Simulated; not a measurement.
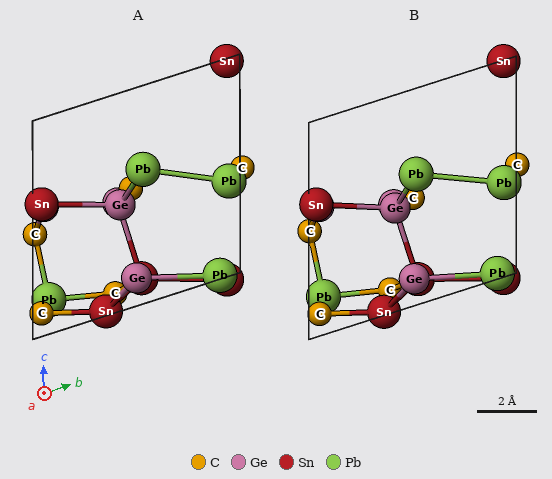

Two geometries of crystalline SnGePbC (a generated structure, set up in P1) (coarse preliminary run), drawn at one scale. One is the start of a relaxation, the other its converged end. The picture is a ball-and-stick view of the cell of the calculation, reduced to other axes (origin shifted), seen along the a axis. Lengths and directions refer to the drawn axes.

All numbers below come from DFT r2SCAN, scalar-relativistic, plane waves, PAW. Set-up: plane-wave cutoff 500 eV; k-point mesh 3 × 3 × 3; occupations gaussian; smearing width 0.1 eV; no spin polarisation; cell and atoms relaxed; force threshold 0.04 eV/Å; at most 25 steps.

**Which one is relaxed?**

Structure A is the relaxed one. Case: elements placed on the diamond lattice at random, relaxed further on a centred mesh. A C atom moves most relative to the cell: 0.35 Å roughly along [0 −2 3]. By element the largest moves are C 0.35 Å, Pb 0.17 Å, Ge 0.10 Å, Sn 0.07 Å. The drawn cell changes as follows: a 8.264 → 8.148 Å (−1.4 %), b 8.432 → 8.404 Å (−0.3 %), c 8.433 → 8.454 Å (+0.2 %), α 62.4° → 62.6°, β 61.2° → 61.6°, γ 61.6° → 62.0°; the volume changes by −0.8 %. Near-neighbour distances that change, for instance: Pb–Pb 3.004 → 2.957 Å, Ge–Sn 2.801 → 2.770 Å, Ge–Pb 2.831 → 2.803 Å, Pb–Sn 2.941 → 2.914 Å. Bond angles that change, for instance: C–Ge–Sn 104.4° → 114.3°, C–Ge–Sn 124.6° → 116.3°, Ge–C–Sn 125.0° → 118.4°. The space group stays P1 (No. 1). The energy falls by 7.2 meV per atom in 5 accepted moves (7 points after the start). Largest force component: 0.28 eV/Å at the start, 0.018 eV/Å at the end. Pressure: −0.20 GPa at the start and 0.00 GPa at the end. The line search rejected the trial step at point 5 of the run. At 1 point the geometry stayed and the basis and grid were re-selected for the new cell (energy shift of less than 0.05 meV per atom at most each time). Cost: 3.4 min on 4 threads of Intel(R) Xeon(R) 6975P-C (Granite Rapids), on a shared host, peak memory 2.7 GiB.
